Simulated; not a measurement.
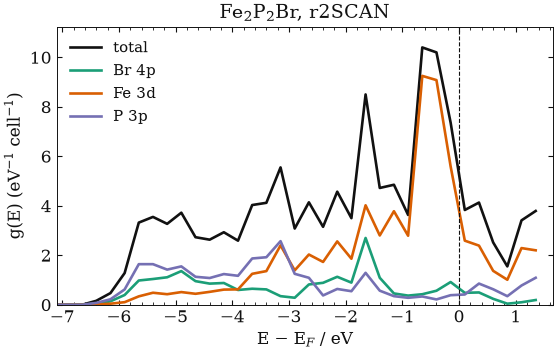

Density of states. Energies are counted from the Fermi level. The partial curves are projected on Löwdin-orthogonalised atomic shells.

Calculation on Fe₂P₂Br, space group I4/mmm, 5 atoms in the cell, a structure borrowed from another compound.

Method: DFT with r2SCAN, PAW plane waves, no spin polarisation, 9×9×9 k mesh, 500 eV cutoff, Fermi-Dirac smearing of 0.1 eV.

Q: Metal or insulator, and how many states lie at the Fermi level?

A: It is a metal. The density of states at the Fermi level isn't well fixed here: it changes fast, and within 0.3 eV it runs from 3.8 to 9.1 per eV and cell.

Q: What carries the states at the Fermi level?

A: By projected weight, the states within 0.3 eV of the Fermi level are Fe 3d (75 %) and Br 4p (15 %).

The run has no spin polarisation, so a magnetic state may lie lower. The structure was built from a prototype or by substitution, so it need not be a known phase. The atoms aren't at rest in this cell (largest force 1.6 eV/Å), so the relaxed material can differ. The cell is at −11 GPa in this functional.

Timing: the run behind this (5 atoms in its input) took 46 s of wall time on one thread (processor not recorded). The program was a development build.
